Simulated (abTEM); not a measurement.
# High-resolution microscope picture of SnIr along [210]

SnIr in the hexagonal space group P6₃/mmc, with a = 3.165 Å and c = 8.370 Å. Simulated picture (abTEM, multislice) for a parallel beam of 200 keV electrons through 11 Å of crystal, with a spherical aberration of −15 µm and a 35 mrad aperture. Underfocus counts as positive. On the right, the intensity at the marked columns in five pictures at separate settings of the focus.

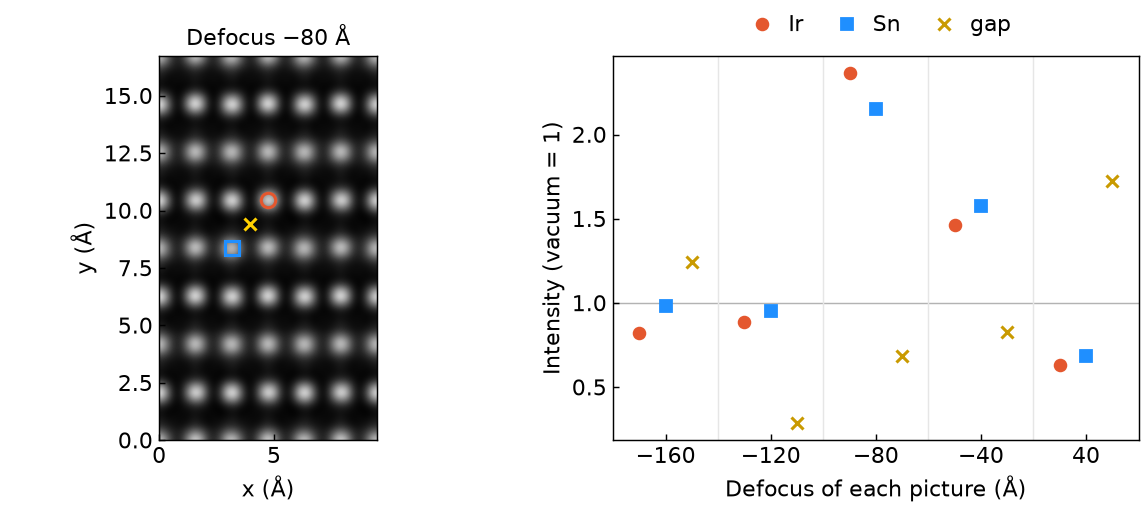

The Ir column is dark at a defocus of 40 Å (0.63 of the vacuum level) and bright at −80 Å (2.36). Whether atoms look dark or bright is a matter of focus, which is why such pictures are read beside a simulation. In the picture shown, the darkest of these places is the gap between the columns (0.68) and the brightest the Ir column (2.36). Whether SnIr takes this structure at room conditions isn't tested here.

Cost of the run (abTEM, HRTEM image, SnIr): 7.6 s of wall time on 1 thread of Arm Neoverse N1, shared host.
